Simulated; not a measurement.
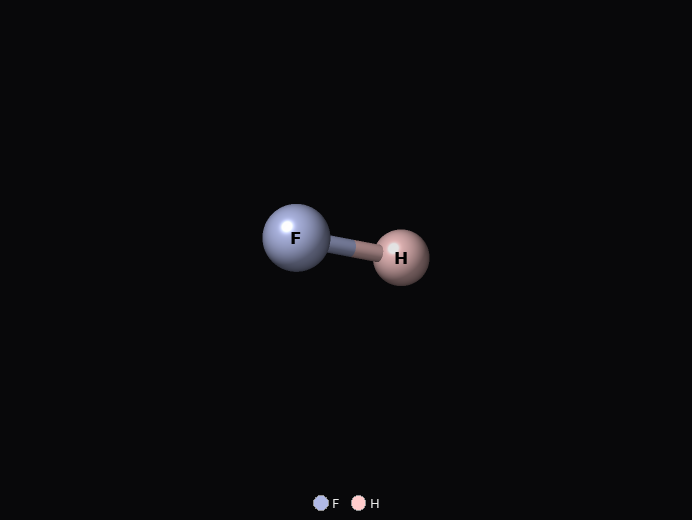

The computed structure is the end point of a PBE0-D4/def2-TZVP optimisation. Level of theory: RKS PBE0-D4/def2-TZVP.

What is the dipole moment?

Answer. 1.93 D.

Time and hardware: the PBE0-D4/def2-TZVP relaxation behind this (2 atoms in its input) needed 0.65 s of wall time on 4 threads of Arm Neoverse V1. The host was shared with other jobs. The program was a development build.
